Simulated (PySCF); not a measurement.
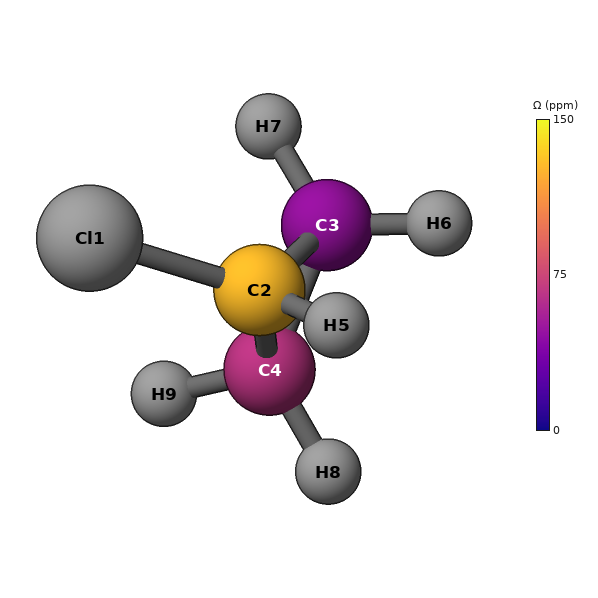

The C atoms are coloured by the span of their shielding tensor. Geometry: a frame of a GFN2-xTB molecular-dynamics simulation, not a minimum. Level of theory: GIAO PBE0/pcSseg-1 NMR shielding, non-relativistic, gas phase (PySCF 2.14.0). Principal shieldings σ11 ≤ σ22 ≤ σ33, span Ω = σ33 − σ11, skew κ = 3(σiso − σ22)/Ω.

Question: Which C atom has the most anisotropic shielding?

Answer: C2, with a span of 129 ppm.

Give the shielding tensors of the C atoms.

| atom | σ11 | σ22 | σ33 | σiso | Ω | κ |
| --- | --- | --- | --- | --- | --- | --- |
| C2 | 116.0 | 130.6 | 244.8 | 163.8 | 128.8 | 0.77 |
| C3 | 146.7 | 181.2 | 194.9 | 174.2 | 48.2 | −0.43 |
| C4 | 139.2 | 180.4 | 206.4 | 175.3 | 67.1 | −0.23 |

Shieldings and span in ppm.

The PBE0/pcSseg-1 NMR shielding run behind this (9 atoms in its input) took 10 s (wall time) on one thread (processor not recorded).
